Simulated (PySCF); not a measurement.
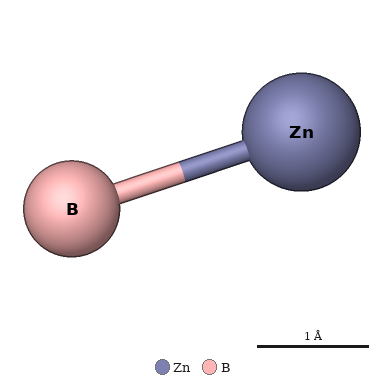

A diatomic species, drawn at its r2SCAN/3-21G bond length. State: charge +1, singlet. Program: PySCF 2.14.0; non-relativistic.

Give the equilibrium distance, the harmonic wavenumber and the dissociation energy to ground-configuration atoms with BHandHLYP/3-21G; BP86/3-21G; CCSD(T)/3-21G; CCSD/3-21G; HF/3-21G; PBE/3-21G; PBE0/3-21G; SCS-MP2/3-21G; r2SCAN/3-21G.

The species is ZnB⁺.

```
          level  r_e (Å)  ω_e (cm⁻¹)  D_e (eV)
BHandHLYP/3-21G    2.294         368      2.58
     BP86/3-21G    2.145         402      3.62
  CCSD(T)/3-21G    2.405         337      1.93
     CCSD/3-21G    2.415         337      1.87
       HF/3-21G    2.449         340      1.80
      PBE/3-21G    2.143         405      3.68
     PBE0/3-21G    2.239         377      3.10
  SCS-MP2/3-21G    2.415         339      2.00
   r2SCAN/3-21G    2.201         389      3.37
```
